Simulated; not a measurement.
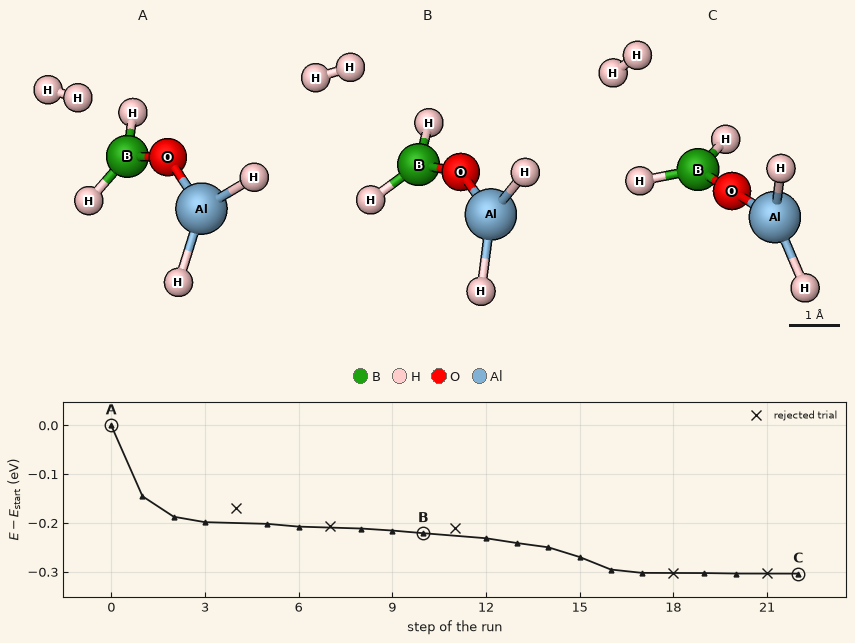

Frames of a relaxation of AlBH6O, marked on the history of the run. Style: ball-and-stick. Shown from a free direction.

The run was meant to prepare an end point of a later path (reaction) calculation, from a guessed geometry; whether the relaxed structure still is that end point isn't judged here.

Theory: RKS BHLYP-D4/def2-SVP. Settings: no spin polarisation; force threshold 0.03 eV/Å; at most 50 steps.

**Describe the path.**

An H atom moves most after the best rigid fit: 1.17 Å. By element the largest moves are H 1.17 Å, O 0.74 Å, B 0.33 Å, Al 0.19 Å. Some distances before and after: B–O 1.372 → 1.330 Å, H–H 0.714 → 0.754 Å, Al–O 1.707 → 1.694 Å, B–H 1.202 → 1.206 Å. Bond angles that change, for instance: B–O–Al 142.4° → 179.0°. Over 17 accepted moves (22 points after the start) the energy falls by 0.303 eV. The largest force component goes from 1.5 to 0.027 eV/Å. The line search rejected the trial steps at points 4, 7, 11, 18, 21 of the run, counted from 0. The forces were under the threshold at step 20 (counted from 0), but the run went on from there. Cost: 53 s on 1 thread of Arm Neoverse V1, with other jobs on the host, peak memory 0.16 GiB. From step 0 to 10: an H atom moves most (0.69 Å), energy −0.221 eV. From step 10 to 22: an H atom moves most (0.82 Å), energy −0.083 eV.
